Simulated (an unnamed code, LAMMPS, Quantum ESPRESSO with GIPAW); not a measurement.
# 29Si and 27Al NMR of a model of aluminosilicate glass, part 2 of 3

LAMMPS, the unnamed code and Quantum ESPRESSO with GIPAW; PBE.

So far: Making the glass; Relaxing the model.

### 2. Relaxing the model (continued)

Level of this step: DFT, PBE, plane waves, PAW, scalar-relativistic, relaxation; PAW set soft_1 (unnamed code).

Step by step:

```
step  energy less that of the first step (eV)  largest force component (eV/Å)  pressure (GPa)  volume (Å³)
   1                                   0.0000                          3.2839            9.61       434.98
   2                                  -1.8875                          1.6862            4.93       443.69
   3                                  -2.7506                          0.8058           -0.30       454.92
   4                                  -2.9826                          0.6267           -0.37       458.57
   5                                  -3.0647                          0.2308           -0.02       458.28
   6                                  -3.1216                          0.2833            0.31       456.74
   7                                  -3.1150                          0.2236           -0.09       457.23
   8                                  -3.1468                          0.0781           -0.04       458.08
   9                                  -3.1508                          0.0713            0.03       457.42
  10                                  -3.1531                          0.0370            0.01       457.30
 11*                                  -3.2581                          0.0370            0.39       457.30
  12                                  -3.2594                          0.0557           -0.02       460.43
  13                                  -3.2621                          0.0230           -0.04       460.23
 14*                                  -3.2690                          0.0228           -0.03       460.23
```

Relaxation steps marked * repeat the geometry before them on a plane-wave basis chosen anew for their cell, so energy and pressure can jump there. Relaxation step 7 was tried and not accepted.

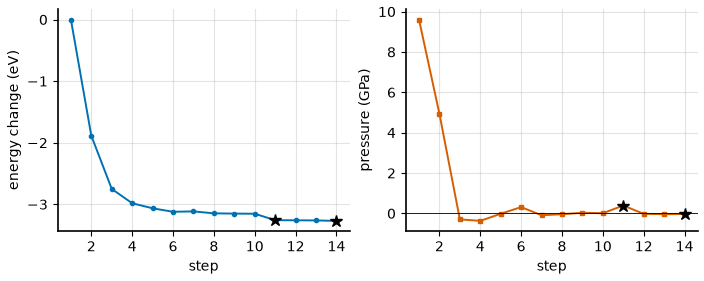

Energy and pressure along the relaxation. Stars mark steps on a basis chosen anew.

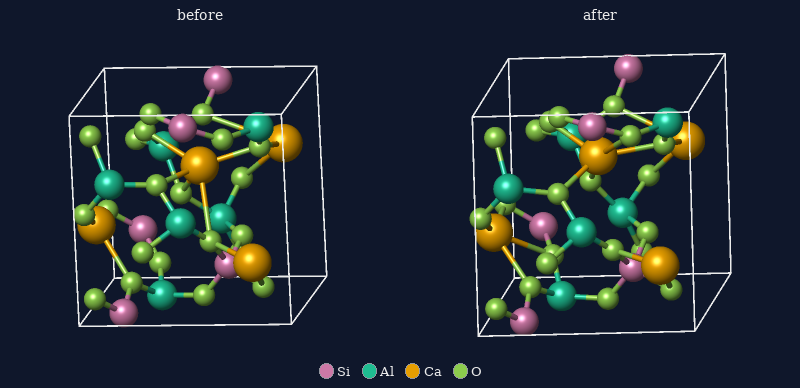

The structure before and after the relaxation, drawn at the same scale.

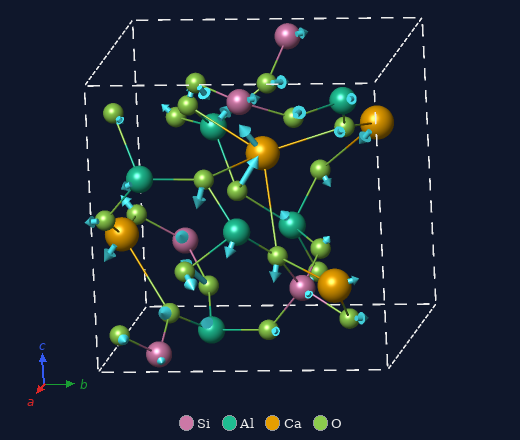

Displacements in the relaxation, exaggerated, measured against the changing cell; the longest in the cell stands for 0.64 Å. Some periodic images of atoms are drawn too.

```
     cell as run  before  after  change
           a (Å)   7.577  7.630  +0.7 %
           b (Å)   7.577  7.727  +2.0 %
           c (Å)   7.577  7.841  +3.5 %
           α (°)   90.00  88.49  -1.7 %
           β (°)   90.00  95.19  +5.8 %
           γ (°)   90.00  90.63  +0.7 %
volume (Å³/atom)   12.43  13.15  +5.8 %
```

The atoms that moved most (Å, as changes of fractional coordinates times the final cell):

```
atom      dx      dy      dz  length
 O17   0.458  -0.218   0.393   0.642
 O22  -0.039   0.229   0.358   0.427
Ca11   0.212  -0.162   0.311   0.410
 O33  -0.322   0.033   0.006   0.324
 O31  -0.262   0.169  -0.043   0.315
 O19   0.260   0.127  -0.125   0.315
 O25  -0.004  -0.083  -0.283   0.295
 O24  -0.181   0.093  -0.203   0.287
```

The relaxed structure:

```
Si Al Ca O
1.0
     7.62162   -0.03981   -0.34994
    -0.03981    7.72667    0.10179
    -0.34994    0.10179    7.83265
Si Al Ca O
4 6 4 21
Direct
  0.54791 0.64506 0.17824
  0.98251 0.54941 0.93854
  0.12427 0.16222 0.26468
  0.80504 0.18070 0.01078
  0.21012 0.31981 0.69615
  0.44567 0.29410 0.02957
  0.65989 0.84210 0.86473
  0.87849 0.46861 0.43134
  0.20336 0.54338 0.33911
  0.84420 0.13045 0.62829
  0.55386 0.49899 0.69244
  0.49698 0.99712 0.33931
  0.90700 0.83295 0.27854
  0.19077 0.84216 0.65719
  0.75541 0.06042 0.83841
  0.18455 0.99749 0.38572
  0.29831 0.23216 0.17822
  0.04028 0.64023 0.46397
  0.02537 0.33104 0.33153
  0.38895 0.68801 0.29625
  0.97422 0.08190 0.11600
  0.31154 0.41792 0.51770
  0.49459 0.51539 0.02512
  0.85298 0.37496 0.95194
  0.77411 0.34664 0.58150
  0.40679 0.25513 0.81517
  0.07230 0.13318 0.68961
  0.63667 0.18313 0.12319
  0.07387 0.60540 0.12575
  0.48155 0.79057 0.72173
  0.12570 0.50345 0.80484
  0.71762 0.58331 0.30511
  0.84515 0.70058 0.85589
  0.61705 0.83024 0.09204
  0.76580 0.98475 0.47410
```

### 3. Field gradients

Quadrupolar couplings follow from the ground-state density, with its shape near the nuclei restored by PAW, so they come from a single point.

This step: DFT, PBE, plane waves, PAW, scalar-relativistic, field gradients; PAW set soft_1, on the relaxed atoms.

File input.yaml:

```yaml
crystal:
  lattice:
    - [7.62162199, -0.0398118, -0.34993911]
    - [-0.0398118, 7.72666762, 0.10179009]
    - [-0.34993911, 0.10179009, 7.83264877]
  atoms:
    - { symbol: Si, position: [0.5479127, 0.64506177, 0.17824023] }
    - { symbol: Si, position: [0.98251383, 0.5494128, 0.93854052] }
[... 27 atom lines left out ...]
    - { symbol: O, position: [0.48154889, 0.7905675, 0.72173389] }
    - { symbol: O, position: [0.12570015, 0.50344687, 0.80483773] }
    - { symbol: O, position: [0.71762061, 0.58330761, 0.30511194] }
    - { symbol: O, position: [0.84514765, 0.7005794, 0.85588526] }
    - { symbol: O, position: [0.61705007, 0.83024236, 0.09203617] }
    - { symbol: O, position: [0.76579511, -0.01525094, 0.47409507] }
  symmetry: { detect: false }
kpoints:
  mp_grid: { grid: [2, 2, 2] }
scf:
  occupations: { method: fixed }
hamiltonian:
  xc: pbe
  pseudopotentials: { kind: paw, frozen_core: stored, paw: { folder: soft_1 } }
output:
  forces: true
  stress: true
  efg: { quadrupole_moments_barn: { Al: 0.1466, Ca: -0.0408, O: -0.02558 } }
  write_density: true
  write_potential: true
  elf: true
  volumetric_format: npy
```

Command:

```sh
dft run input.yaml --threads 4 --pin off --max-ram 14336MiB --backend cpu --events-out ev --progress --plain --runs-dir out
```

Numbers of over 12 decimals in the logs are rounded to 6 here.

What it wrote:

```text
[... set-up, SCF cycles and energies left out ...]
--- PAW observables at the nuclei: V_zz in 10²¹ V/m², potentials from the cell's mean, atoms counted from 1 ---
  atom   1  Si V_zz =    +1.665305   η = 0.8786   by run symmetry: not_imposed
            electrostatic potential = -1356.607097 V   contact ρ = none
  atom   2  Si V_zz =    +2.670903   η = 0.5377   by run symmetry: not_imposed
            electrostatic potential = -1356.304141 V   contact ρ = none
  atom   3  Si V_zz =    -3.032544   η = 0.9221   by run symmetry: not_imposed
            electrostatic potential = -1356.025500 V   contact ρ = none
  atom   4  Si V_zz =    -1.535229   η = 0.8715   by run symmetry: not_imposed
            electrostatic potential = -1355.675558 V   contact ρ = none
  atom   5  Al V_zz =    -1.978145   η = 0.6106   by run symmetry: not_imposed   C_q = -7.0121 MHz
            electrostatic potential = -1228.066120 V   contact ρ = none
  atom   6  Al V_zz =    -2.103325   η = 0.7318   by run symmetry: not_imposed   C_q = -7.4558 MHz
            electrostatic potential = -1227.969478 V   contact ρ = none
  atom   7  Al V_zz =    -3.248775   η = 0.1405   by run symmetry: not_imposed   C_q = -11.5162 MHz
            electrostatic potential = -1227.143565 V   contact ρ = none
  atom   8  Al V_zz =    +3.259894   η = 0.8897   by run symmetry: not_imposed   C_q = +11.5556 MHz
            electrostatic potential = -1227.443875 V   contact ρ = none
  atom   9  Al V_zz =    +3.351967   η = 0.4537   by run symmetry: not_imposed   C_q = +11.8820 MHz
            electrostatic potential = -1226.749188 V   contact ρ = none
  atom  10  Al V_zz =    +3.396171   η = 0.7727   by run symmetry: not_imposed   C_q = +12.0387 MHz
            electrostatic potential = -1228.017540 V   contact ρ = none
  atom  11  Ca V_zz =    -3.717270   η = 0.9998   by run symmetry: not_imposed   C_q = +3.6672 MHz
            electrostatic potential = -2213.731593 V   contact ρ = none
  atom  12  Ca V_zz =    -6.000291   η = 0.4825   by run symmetry: not_imposed   C_q = +5.9195 MHz
            electrostatic potential = -2212.924002 V   contact ρ = none
  atom  13  Ca V_zz =    -2.850188   η = 0.3149   by run symmetry: not_imposed   C_q = +2.8118 MHz
            electrostatic potential = -2213.975819 V   contact ρ = none
  atom  14  Ca V_zz =    +3.842517   η = 0.6238   by run symmetry: not_imposed   C_q = -3.7908 MHz
            electrostatic potential = -2212.896101 V   contact ρ = none
  atom  15  O  V_zz =    -7.934417   η = 0.5022   by run symmetry: not_imposed   C_q = +4.9076 MHz
            electrostatic potential = -619.757191 V   contact ρ = none
  atom  16  O  V_zz =    +5.402246   η = 0.5057   by run symmetry: not_imposed   C_q = -3.3414 MHz
            electrostatic potential = -621.110815 V   contact ρ = none
  atom  17  O  V_zz =    +6.645083   η = 0.1183   by run symmetry: not_imposed   C_q = -4.1101 MHz
            electrostatic potential = -620.335939 V   contact ρ = none
  atom  18  O  V_zz =    -4.877642   η = 0.6432   by run symmetry: not_imposed   C_q = +3.0169 MHz
            electrostatic potential = -621.394478 V   contact ρ = none
  atom  19  O  V_zz =    +7.587958   η = 0.6683   by run symmetry: not_imposed   C_q = -4.6933 MHz
            electrostatic potential = -620.351014 V   contact ρ = none
  atom  20  O  V_zz =    -6.909384   η = 0.8126   by run symmetry: not_imposed   C_q = +4.2736 MHz
            electrostatic potential = -620.842621 V   contact ρ = none
  atom  21  O  V_zz =    +8.108628   η = 0.4053   by run symmetry: not_imposed   C_q = -5.0154 MHz
            electrostatic potential = -619.742849 V   contact ρ = none
  atom  22  O  V_zz =    +4.631535   η = 0.1914   by run symmetry: not_imposed   C_q = -2.8647 MHz
            electrostatic potential = -621.964358 V   contact ρ = none
  atom  23  O  V_zz =    +5.482416   η = 0.9292   by run symmetry: not_imposed   C_q = -3.3910 MHz
            electrostatic potential = -620.952764 V   contact ρ = none
  atom  24  O  V_zz =    +9.938205   η = 0.2959   by run symmetry: not_imposed   C_q = -6.1470 MHz
            electrostatic potential = -620.234377 V   contact ρ = none
  atom  25  O  V_zz =    +4.090599   η = 0.8914   by run symmetry: not_imposed   C_q = -2.5301 MHz
[...]
atom  26  O  V_zz =    -2.516114   η = 0.9892   by run symmetry: not_imposed   C_q = +1.5563 MHz
[...]
atom  27  O  V_zz =    -4.333782   η = 0.8815   by run symmetry: not_imposed   C_q = +2.6805 MHz
[...]
atom  28  O  V_zz =    +6.199495   η = 0.7788   by run symmetry: not_imposed   C_q = -3.8345 MHz
            electrostatic potential = -620.605138 V   contact ρ = none
  atom  29  O  V_zz =    +7.818746   η = 0.4955   by run symmetry: not_imposed   C_q = -4.8361 MHz
            electrostatic potential = -621.197154 V   contact ρ = none
  atom  30  O  V_zz =    +3.148056   η = 0.3256   by run symmetry: not_imposed   C_q = -1.9471 MHz
            electrostatic potential = -622.048591 V   contact ρ = none
  atom  31  O  V_zz =    +7.302729   η = 0.5137   by run symmetry: not_imposed   C_q = -4.5169 MHz
            electrostatic potential = -621.212455 V   contact ρ = none
  atom  32  O  V_zz =    +6.986729   η = 0.1716   by run symmetry: not_imposed   C_q = -4.3214 MHz
            electrostatic potential = -620.739630 V   contact ρ = none
  atom  33  O  V_zz =    +7.785502   η = 0.1023   by run symmetry: not_imposed   C_q = -4.8155 MHz
            electrostatic potential = -620.770871 V   contact ρ = none
  atom  34  O  V_zz =    +5.756396   η = 0.5660   by run symmetry: not_imposed   C_q = -3.5605 MHz
            electrostatic potential = -620.417348 V   contact ρ = none
  atom  35  O  V_zz =    +2.674206   η = 0.4734   by run symmetry: not_imposed   C_q = -1.6541 MHz
            electrostatic potential = -622.172438 V   contact ρ = none
--- Band table (eV; the first three rows and the last of 8) ---
[...]
```

Wall time 22 s (4 threads of Arm Neoverse V1, shared host); peak memory 1.6 GiB.

The largest coupling is 12.0 MHz, on Al10 (Al[4]).

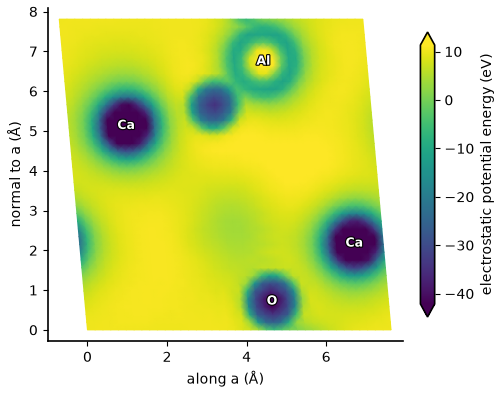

Electrostatic potential energy in the ac plane at fractional y = 0.830, with atoms of Al and Ca and O within 0.2 Å of it. With pseudopotentials it is smooth inside the atoms' cores, unlike the true potential.

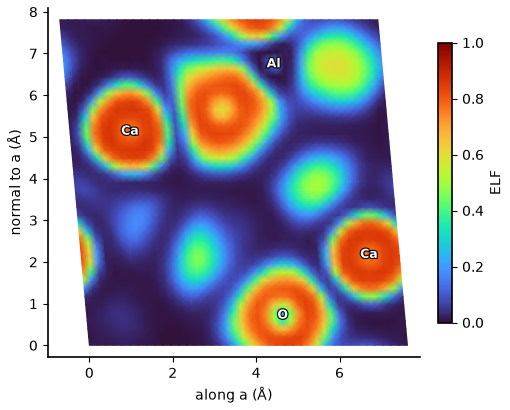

ELF in the ac plane at fractional y = 0.830, with atoms of Al and Ca and O within 0.2 Å of it. It is the smooth field of the valence electrons, not physical close to the nuclei.

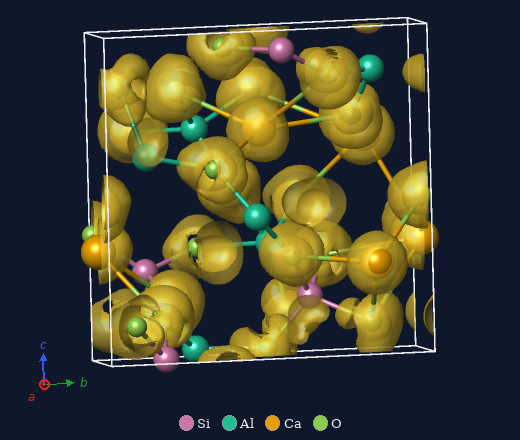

Surface of ELF = 0.8.

### 4. Ground state in pw.x

gipaw.x reads the ground state of pw.x, so the SCF is repeated there with files that carry the core reconstruction and a tight threshold.

A patched development version of Quantum ESPRESSO. The PAW files were made with ld1.x from the pslibrary 1.0.0 recipes, with GIPAW reconstruction switched on.

File run_scf.py:

```
from ase import Atoms
from ase.calculators.espresso import Espresso, EspressoProfile

atoms = Atoms(
    ['Si', 'Si', 'Si', 'Si', 'Al', 'Al', 'Al', 'Al', 'Al', 'Al', 'Ca', 'Ca', 'Ca', 'Ca', 'O', 'O', 'O', 'O', 'O', 'O', 'O', 'O', 'O', 'O', 'O', 'O', 'O', 'O', 'O', 'O', 'O', 'O', 'O', 'O', 'O'],
    cell=[
        [7.62162199, -0.03981180, -0.34993911],
        [-0.03981180, 7.72666762, 0.10179009],
        [-0.34993911, 0.10179009, 7.83264877],
    ],
    scaled_positions=[
        [0.54791270, 0.64506177, 0.17824023],
        [0.98251383, 0.54941280, 0.93854052],
        [0.12426968, 0.16222046, 0.26468321],
        [0.80504088, 0.18069572, 0.01077695],
        [0.21011700, 0.31980640, 0.69615394],
        [0.44566865, 0.29410075, 0.02957035],
        [0.65989201, 0.84209813, 0.86473152],
        [0.87848667, 0.46860676, 0.43133873],
        [0.20335989, 0.54337593, 0.33911196],
        [0.84420396, 0.13044954, 0.62829407],
        [0.55385568, 0.49899291, 0.69243527],
        [0.49697927, -0.00288107, 0.33930813],
        [0.90699982, 0.83295301, 0.27853992],
        [0.19077499, 0.84215971, 0.65719154],
        [0.75540970, 0.06041720, 0.83840806],
        [0.18454795, -0.00251004, 0.38571950],
        [0.29830880, 0.23215657, 0.17821851],
        [0.04027730, 0.64022957, 0.46397484],
        [1.02536590, 0.33104012, 0.33152723],
        [0.38894910, 0.68800609, 0.29625419],
        [0.97421983, 0.08189850, 0.11600280],
        [0.31154232, 0.41791955, 0.51769943],
        [0.49459267, 0.51538710, 0.02512151],
        [0.85297565, 0.37495993, 0.95193855],
        [0.77410840, 0.34664107, 0.58150301],
        [0.40678586, 0.25513256, 0.81517048],
        [0.07230016, 0.13318132, 0.68961014],
        [0.63666668, 0.18312656, 0.12319289],
        [0.07387016, 0.60539728, 0.12575444],
        [0.48154889, 0.79056750, 0.72173389],
        [0.12570015, 0.50344687, 0.80483773],
        [0.71762061, 0.58330761, 0.30511194],
        [0.84514765, 0.70057940, 0.85588526],
        [0.61705007, 0.83024236, 0.09203617],
        [0.76579511, -0.01525094, 0.47409507],
    ],
    pbc=True,
)
atoms.calc = Espresso(
    profile=EspressoProfile(command='mpirun -np 4 pw.x -nk 2', pseudo_dir='./'),
    pseudopotentials={
        'Si': 'Si.pbe-n-kjpaw_psl.1.0.0-gipaw.UPF',
        'Al': 'Al.pbe-n-kjpaw_psl.1.0.0-gipaw.UPF',
        'Ca': 'Ca.pbe-spn-kjpaw_psl.1.0.0-gipaw.UPF',
        'O': 'O.pbe-n-kjpaw_psl.1.0.0-gipaw.UPF',
    },
    input_data={
        'control': {'calculation': 'scf', 'prefix': 'x', 'outdir': './tmp/'},
        'system': {'ecutwfc': 50, 'ecutrho': 330, 'nbnd': 100, 'nosym': True},
        'electrons': {'conv_thr': 1.0e-09, 'mixing_beta': 0.7, 'electron_maxstep': 100},
    },
    kpts=(2, 2, 2),
    koffset=(1, 1, 1),
)
print('energy', atoms.get_potential_energy(), 'eV')
```

Command:

```sh
python run_scf.py
```

What it wrote:

```text
Warning: card &CELL ignored
Warning: card &FCP ignored
Warning: card &RISM ignored

     bravais-lattice index     =            0
     lattice parameter (alat)  =      14.4181  a.u.
     unit-cell volume          =    3105.7719 (a.u.)^3
     number of atoms/cell      =           35
     number of atomic types    =            4
     number of electrons       =       200.00
     number of Kohn-Sham states=          100
     kinetic-energy cutoff     =      50.0000  Ry
     charge density cutoff     =     330.0000  Ry
     scf convergence threshold =      1.0E-09
     mixing beta               =       0.7000
     number of iterations used =            8  plain     mixing
     Exchange-correlation= SLA-PW-PBX-PBC
                           (   1   4   3   4   0   0   0)
[...]
Si                4.00    28.08500     Si( 1.00)
     Al                3.00    26.98154     Al( 1.00)
     Ca               10.00    40.07800     Ca( 1.00)
     O                 6.00    15.99900     O ( 1.00)

     No symmetry found
[...]
number of k points=     4
[...]
Dense  grid:   314467 G-vectors     FFT dimensions: (  90,  90,  90)

     Smooth grid:   148363 G-vectors     FFT dimensions: (  72,  72,  72)

     Check: negative core charge=   -0.000003

     Initial potential from superposition of free atoms

     starting charge     199.9646, renormalised to     200.0000
     Starting wfcs are  156 randomized atomic wfcs

     Self-consistent Calculation

     iteration #  1     ecut=    50.00 Ry     beta= 0.70
     Davidson diagonalization with overlap
     ethr =  1.00E-02,  avg # of iterations =  1.5

     total energy              =   -1829.70879030 Ry
     estimated scf accuracy    <      11.59453853 Ry

     iteration #  2     ecut=    50.00 Ry     beta= 0.70
     Davidson diagonalization with overlap
     ethr =  5.80E-03,  avg # of iterations =  6.8

     total energy              =   -1835.30982557 Ry
     estimated scf accuracy    <      10.19636100 Ry

     iteration #  3     ecut=    50.00 Ry     beta= 0.70
     Davidson diagonalization with overlap
     ethr =  5.10E-03,  avg # of iterations =  2.5

     total energy              =   -1834.53994066 Ry
     estimated scf accuracy    <       2.56531706 Ry

     iteration #  4     ecut=    50.00 Ry     beta= 0.70
     Davidson diagonalization with overlap
     ethr =  1.28E-03,  avg # of iterations =  8.0

     total energy              =   -1838.54119631 Ry
     estimated scf accuracy    <       3.58255126 Ry

     iteration #  5     ecut=    50.00 Ry     beta= 0.70
     Davidson diagonalization with overlap
     ethr =  1.28E-03,  avg # of iterations =  1.5

     total energy              =   -1838.45184823 Ry
     estimated scf accuracy    <       3.95739195 Ry

     iteration #  6     ecut=    50.00 Ry     beta= 0.70
     Davidson diagonalization with overlap
     ethr =  1.28E-03,  avg # of iterations =  1.0

     total energy              =   -1838.97672425 Ry
     estimated scf accuracy    <       3.81309088 Ry

[...]
negative rho (up, down):  5.441E-07 0.000E+00

[...]
total energy              =   -1837.33035095 Ry
[...]
iteration # 39     ecut=    50.00 Ry     beta= 0.70
     Davidson diagonalization with overlap
     ethr =  2.19E-11,  avg # of iterations =  4.0

     total energy              =   -1837.33035097 Ry
     estimated scf accuracy    <          7.0E-09 Ry

     iteration # 40     ecut=    50.00 Ry     beta= 0.70
     Davidson diagonalization with overlap
     ethr =  3.49E-12,  avg # of iterations =  4.0

     total energy              =   -1837.33035097 Ry
     estimated scf accuracy    <          5.2E-09 Ry

     iteration # 41     ecut=    50.00 Ry     beta= 0.70
     Davidson diagonalization with overlap
     ethr =  2.60E-12,  avg # of iterations =  4.8

     End of self-consistent calculation
     [one-electron energies left out]

!    total energy              =   -1837.33035097 Ry
     total all-electron energy =    -13842.439166 Ry
     estimated scf accuracy    <          8.8E-10 Ry

     The total energy is the sum of the following terms:
     one-electron contribution =    -440.22190554 Ry
     hartree contribution      =     332.47265616 Ry
     xc contribution           =    -249.24041876 Ry
     ewald contribution        =    -688.88787856 Ry
     one-center paw contrib.   =    -791.45280427 Ry

     convergence has been achieved in  41 iterations
[...]
JOB DONE.
```

(Continued in part 3 of 3.)

[Banner, clock, file and message-heading lines were taken out of the pw.x and gipaw.x logs.]

[Logs are printed without paths, hosts, clocks, repeated set-up lines and the standing remarks that a program may print on its own settings, such as how far it seeks lower states.]

[Hosts, paths, dates, database ids (printed as entryN), source tags and the programs' standing remarks are cut or masked in the printed files.]

[Where a shifted k mesh is named, it is that of the shielding runs; field gradients and relaxations by the unnamed code can have run on the unshifted mesh.]

[This study's Quantum ESPRESSO runs used a patched development version (8.0dev).]
